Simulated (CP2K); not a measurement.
# HNO3 (SMILES O=[N+]([O-])O): wB97X/TZVP-MOLOPT-PBE0-GTH (core potential, admm exchange PBEX, admm type typed, ngrids 4)

What is the energy difference between two shapes of HNO3 at wB97X/TZVP-MOLOPT-PBE0-GTH (core potential, admm exchange PBEX, admm type typed, ngrids 4)? 

Program for the calculation: CP2K 2026.2.

1 further run of the same task is left out (it didn't finish). Runs told in other sessions of the task aren't counted.

### Step 1. The structure to begin with

The species is HNO3 (5 atoms), meant as a singlet with charge 0. SMILES: `O=[N+]([O-])O`. Geometry: relaxed at PBE0-D4/def2-TZVP. This is one conformer, not always the lowest.

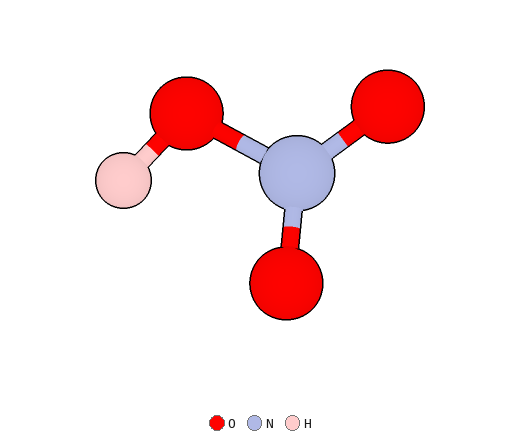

The structure, seen from a chosen angle (oxygen red, nitrogen light blue, hydrogen pink).

### Step 2. Energy and forces at wB97X/TZVP-MOLOPT-PBE0-GTH (core potential, admm exchange PBEX, admm type typed, ngrids 4)

molecule.xyz

```xyz
5

O      1.317870    -0.315800     0.746500
N      0.253090    -0.279730     0.226190
O     -0.596440    -1.123960     0.141450
O     -0.044080     0.932950    -0.373960
H     -0.930440     0.786540    -0.740170
```

gas.inp

```
&GLOBAL
  PROJECT_NAME gas
  RUN_TYPE ENERGY_FORCE
  PRINT_LEVEL MEDIUM
&END GLOBAL

&FORCE_EVAL
  METHOD QUICKSTEP
  &DFT
    BASIS_SET_FILE_NAME BASIS_MOLOPT_UZH
    BASIS_SET_FILE_NAME BASIS_ADMM_UZH
    POTENTIAL_FILE_NAME POTENTIAL_UZH
    &QS
      METHOD GAPW_XC
      EPS_DEFAULT 1.0E-10
    &END QS
    &MGRID
      CUTOFF 280
      REL_CUTOFF 50
      NGRIDS 4
    &END MGRID
    &POISSON
      PERIODIC NONE
      POISSON_SOLVER WAVELET
    &END POISSON
    &SCF
      SCF_GUESS ATOMIC
      EPS_SCF 5.0E-07
      MAX_SCF 100
      ADDED_MOS 10
      &DIAGONALIZATION
        ALGORITHM STANDARD
      &END DIAGONALIZATION
      &MIXING
        METHOD DIRECT_P_MIXING
        ALPHA 0.4
      &END MIXING
    &END SCF
    &XC
      &XC_FUNCTIONAL
        &HYB_GGA_XC_WB97X
        &END HYB_GGA_XC_WB97X
      &END XC_FUNCTIONAL
      &HF
        FRACTION 1.0
        &SCREENING
          EPS_SCHWARZ 1.0E-09
        &END SCREENING
        &INTERACTION_POTENTIAL
          POTENTIAL_TYPE MIX_CL
          SCALE_COULOMB 0.157706
          SCALE_LONGRANGE 0.842294
          OMEGA 0.3
        &END INTERACTION_POTENTIAL
        &MEMORY
          MAX_MEMORY 1050
        &END MEMORY
      &END HF
    &END XC
    &AUXILIARY_DENSITY_MATRIX_METHOD
      METHOD BASIS_PROJECTION
      ADMM_PURIFICATION_METHOD NONE
      EXCH_CORRECTION_FUNC PBEX
    &END AUXILIARY_DENSITY_MATRIX_METHOD
    &PRINT
      &MOMENTS
        PERIODIC F
        REFERENCE COM
        MAX_MOMENT 1
      &END MOMENTS
      &MO ON
        ENERGIES T
        OCCUPATION_NUMBERS T
        NDIGITS 6
        &EACH
          QS_SCF 0
        &END EACH
        ADD_LAST NUMERIC
      &END MO
      &HIRSHFELD OFF
      &END HIRSHFELD
    &END PRINT
  &END DFT
  &SUBSYS
    &CELL
      ABC 9.2 9.2 9.2
      PERIODIC NONE
    &END CELL
    &TOPOLOGY
      COORD_FILE_NAME molecule.xyz
      COORD_FILE_FORMAT XYZ
      &CENTER_COORDINATES
      &END CENTER_COORDINATES
    &END TOPOLOGY
    &KIND O
      BASIS_SET ORB TZVP-MOLOPT-PBE0-GTH-q6
      BASIS_SET AUX_FIT admm-dz-q6
      POTENTIAL GTH-PBE-q6
    &END KIND
    &KIND N
      BASIS_SET ORB TZVP-MOLOPT-PBE0-GTH-q5
      BASIS_SET AUX_FIT admm-dz-q5
      POTENTIAL GTH-PBE-q5
    &END KIND
    &KIND H
      BASIS_SET ORB TZVP-MOLOPT-PBE0-GTH-q1
      BASIS_SET AUX_FIT admm-dz-q1
      POTENTIAL GTH-PBE-q1
    &END KIND
  &END SUBSYS
  &PRINT
    &FORCES ON
    &END FORCES
  &END PRINT
&END FORCE_EVAL
```

Command:

```console
OMP_NUM_THREADS=1 cp2k.psmp gas.inp > gas.out
```

The program printed:

```text
CP2K| version string:                                       CP2K version 2026.2
[...]
 GLOBAL| Method name                                                        CP2K
[...]
 GLOBAL| Run type                                                   ENERGY_FORCE
[...]
 DFT| Spin restricted Kohn-Sham (RKS) calculation                            RKS
 DFT| Multiplicity                                                             1
[...]
 DFT| Charge                                                                   0
[...]
 FUNCTIONAL| HYB_GGA_XC_WB97X:
[...]
 QS| Method:                                                             GAPW_XC
[...]
 QS| Density cutoff [a.u.]:                                                140.0
[...]
 QS| Relative density cutoff [a.u.]:                                        25.0
[...]
                             - Atoms:                                          5
[...]
                             - Spherical basis functions:                     74
[...]
 Number of electrons:                                                         24
[...]
     1 P_Mix/Diag. 0.40E+00    1.5     2.56974278       -56.0986181348 -5.61E+01
[...]
    22 DIIS/Diag.  0.47E-06    1.2     0.00000026       -59.0104971094 -7.39E-13
  *** SCF run converged in    22 steps ***
[...]
  Overlap energy of the core charge distribution:               0.00000007003058
  Self energy of the core charge distribution:               -150.87881712122552
  Core Hamiltonian energy:                                     45.31864806600692
  Hartree energy:                                              60.68110421970454
  Exchange-correlation energy:                                 -7.24949391671057
  Hartree-Fock Exchange energy:                                -4.55438937792720
[...]
                     Mulliken Population Analysis
 #  Atom  Element  Kind  Atomic population                           Net charge
       1     O        1          6.100429                             -0.100429
       2     N        2          4.791526                              0.208474
       3     O        1          6.187322                             -0.187322
       4     O        1          6.253920                             -0.253920
       5     H        3          0.666804                              0.333196
 # Total charge                             24.000000                 -0.000000
[...]
  Dipole moment [Debye]
    X= -0.1778767E+01 Y=  0.1158186E+01 Z= -0.1282476E+01  Total=      2.4799496
 ENERGY| Total FORCE_EVAL ( QS ) energy [hartree]            -59.010497109370029
 FORCES| Atomic forces [hartree/bohr]
 FORCES|   Atom     x               y               z               |f|
 FORCES|      1 -1.48652009E-02 -1.49551921E-03 -5.39853529E-03   1.58856841E-02
 FORCES|      2 -2.80018583E-03  1.27089877E-02 -6.54168976E-03   1.45654767E-02
 FORCES|      3  1.87059548E-02  1.06786102E-02  1.07146226E-03   2.15660264E-02
 FORCES|      4 -6.59841220E-04 -2.59791477E-02  1.00741830E-03   2.60070451E-02
 FORCES|      5  1.10864939E-02  6.79233478E-04  4.89990527E-03   1.21400485E-02
 FORCES| Sum     1.14672208E-02 -3.40783560E-03 -4.96143921E-03
 FORCES| Total atomic force                                       1.29509218E-02
[...]
```

Wall time 28 s (1 thread of Arm Neoverse V2, shared host); peak memory 0.52 GiB.

### Step 3. The distorted shape at the same level

molecule.xyz

```xyz
5

O      1.327583    -0.391525     0.800336
N      0.289565    -0.156638     0.233589
O     -0.648919    -1.250708     0.119022
O      0.019142     0.923599    -0.438998
H     -0.988690     0.754851    -0.705169
```

job.inp

```
&GLOBAL
  PROJECT_NAME job
  RUN_TYPE ENERGY_FORCE
  PRINT_LEVEL MEDIUM
&END GLOBAL

&FORCE_EVAL
  METHOD QS
  &DFT
    BASIS_SET_FILE_NAME BASIS_MOLOPT_UZH
    BASIS_SET_FILE_NAME BASIS_ADMM_UZH
    POTENTIAL_FILE_NAME POTENTIAL_UZH
    &QS
      METHOD GAPW_XC
      EPS_DEFAULT 1.0E-10
    &END QS
    &MGRID
      CUTOFF 280
      REL_CUTOFF 50
      NGRIDS 4
    &END MGRID
    &POISSON
      PERIODIC NONE
      POISSON_SOLVER WAVELET
    &END POISSON
    &SCF
      SCF_GUESS ATOMIC
      EPS_SCF 5.0E-07
      MAX_SCF 100
      ADDED_MOS 10
      &DIAGONALIZATION
        ALGORITHM STANDARD
      &END DIAGONALIZATION
      &MIXING
        METHOD DIRECT_P_MIXING
        ALPHA 0.4
      &END MIXING
    &END SCF
    &XC
      &XC_FUNCTIONAL
        &HYB_GGA_XC_WB97X
        &END HYB_GGA_XC_WB97X
      &END XC_FUNCTIONAL
      &HF
        FRACTION 1.0
        &SCREENING
          EPS_SCHWARZ 1.0E-09
        &END SCREENING
        &INTERACTION_POTENTIAL
          POTENTIAL_TYPE MIX_CL
          SCALE_COULOMB 0.157706
          SCALE_LONGRANGE 0.842294
          OMEGA 0.3
        &END INTERACTION_POTENTIAL
        &MEMORY
          MAX_MEMORY 1050
        &END MEMORY
      &END HF
    &END XC
    &AUXILIARY_DENSITY_MATRIX_METHOD
      METHOD BASIS_PROJECTION
      ADMM_PURIFICATION_METHOD NONE
      EXCH_CORRECTION_FUNC PBEX
    &END AUXILIARY_DENSITY_MATRIX_METHOD
    &PRINT
      &MOMENTS
        PERIODIC F
        REFERENCE COM
        MAX_MOMENT 1
      &END MOMENTS
      &MO ON
        ENERGIES T
        OCCUPATION_NUMBERS T
        NDIGITS 6
        &EACH
          QS_SCF 0
        &END EACH
        ADD_LAST NUMERIC
      &END MO
      &HIRSHFELD OFF
      &END HIRSHFELD
    &END PRINT
  &END DFT
  &SUBSYS
    &CELL
      ABC 9.3 9.3 9.3
      PERIODIC NONE
    &END CELL
    &TOPOLOGY
      COORD_FILE_NAME molecule.xyz
      COORD_FILE_FORMAT XYZ
      &CENTER_COORDINATES
      &END CENTER_COORDINATES
    &END TOPOLOGY
    &KIND O
      BASIS_SET ORB TZVP-MOLOPT-PBE0-GTH-q6
      BASIS_SET AUX_FIT admm-dz-q6
      POTENTIAL GTH-PBE-q6
    &END KIND
    &KIND N
      BASIS_SET ORB TZVP-MOLOPT-PBE0-GTH-q5
      BASIS_SET AUX_FIT admm-dz-q5
      POTENTIAL GTH-PBE-q5
    &END KIND
    &KIND H
      BASIS_SET ORB TZVP-MOLOPT-PBE0-GTH-q1
      BASIS_SET AUX_FIT admm-dz-q1
      POTENTIAL GTH-PBE-q1
    &END KIND
  &END SUBSYS
  &PRINT
    &FORCES ON
    &END FORCES
  &END PRINT
&END FORCE_EVAL
```

Command:

```console
OMP_NUM_THREADS=1 cp2k.psmp job.inp > job.out
```

The program printed:

```text
CP2K| version string:                                       CP2K version 2026.2
[...]
 GLOBAL| Method name                                                        CP2K
[...]
 GLOBAL| Run type                                                   ENERGY_FORCE
[...]
 DFT| Spin restricted Kohn-Sham (RKS) calculation                            RKS
 DFT| Multiplicity                                                             1
[...]
 DFT| Charge                                                                   0
[...]
 FUNCTIONAL| HYB_GGA_XC_WB97X:
[...]
 QS| Method:                                                             GAPW_XC
[...]
 QS| Density cutoff [a.u.]:                                                140.0
[...]
 QS| Relative density cutoff [a.u.]:                                        25.0
[...]
                             - Atoms:                                          5
[...]
                             - Spherical basis functions:                     74
[...]
 Number of electrons:                                                         24
[...]
     1 P_Mix/Diag. 0.40E+00    1.5     2.65999121       -56.4297182313 -5.64E+01
[...]
    25 DIIS/Diag.  0.44E-06    1.2     0.00000030       -58.9466907746 -5.47E-13
  *** SCF run converged in    25 steps ***
[...]
  Overlap energy of the core charge distribution:               0.00000001703885
  Self energy of the core charge distribution:               -150.87881712122552
  Core Hamiltonian energy:                                     44.73132063581747
  Hartree energy:                                              61.15144708885583
  Exchange-correlation energy:                                 -7.15161475264397
  Hartree-Fock Exchange energy:                                -4.52761369282109
[...]
                     Mulliken Population Analysis
 #  Atom  Element  Kind  Atomic population                           Net charge
       1     O        1          6.014686                             -0.014686
       2     N        2          4.897891                              0.102109
       3     O        1          6.328975                             -0.328975
       4     O        1          6.104525                             -0.104525
       5     H        3          0.653923                              0.346077
 # Total charge                             24.000000                 -0.000000
[...]
  Dipole moment [Debye]
    X= -0.1302028E+01 Y=  0.2646944E+01 Z= -0.1348163E+01  Total=      3.2433207
 ENERGY| Total FORCE_EVAL ( QS ) energy [hartree]            -58.946690774629865
 FORCES| Atomic forces [hartree/bohr]
 FORCES|   Atom     x               y               z               |f|
 FORCES|      1 -4.69235007E-02  4.68247498E-02 -3.54079275E-02   7.51537986E-02
 FORCES|      2 -3.76829102E-02 -1.65182681E-01  1.43334307E-02   1.70031665E-01
 FORCES|      3  6.86652730E-02  1.25493311E-01  1.37802052E-03   1.43057296E-01
 FORCES|      4 -5.23648891E-02 -1.05221411E-02  8.69059900E-04   5.34186515E-02
 FORCES|      5  6.34541733E-02  7.36570292E-03  1.48216583E-02   6.55771854E-02
 FORCES| Sum    -4.85185356E-03  3.97894137E-03 -4.00575807E-03
 FORCES| Total atomic force                                       7.44436399E-03
[...]
```

Wall time 32 s (1 thread of Arm Neoverse V2, shared host); peak memory 0.53 GiB.

### Step 4. Results

At wB97X/TZVP-MOLOPT-PBE0-GTH (core potential, admm exchange PBEX, admm type typed, ngrids 4):

| quantity | value |
| --- | --- |
| first shape: total energy | -59.01050 Eh |
| first shape: dipole moment | 2.48 D |
| first shape: HOMO energy | -11.74 eV |
| first shape: LUMO energy | -1.08 eV |
| first shape: HOMO–LUMO gap | 10.66 eV |
| distorted shape: total energy | -58.94669 Eh |
| distorted shape: dipole moment | 3.24 D |
| distorted shape: HOMO energy | -10.82 eV |
| distorted shape: LUMO energy | -2.01 eV |
| distorted shape: HOMO–LUMO gap | 8.81 eV |
| distorted shape: largest force on an atom | 8.743 eV/Å |
| energy change with the atoms displaced | 1.736 eV |

With the atoms displaced the energy rises by 1.74 eV (40 kcal/mol). The first shape isn't relaxed at this level, so the change isn't measured from a minimum.
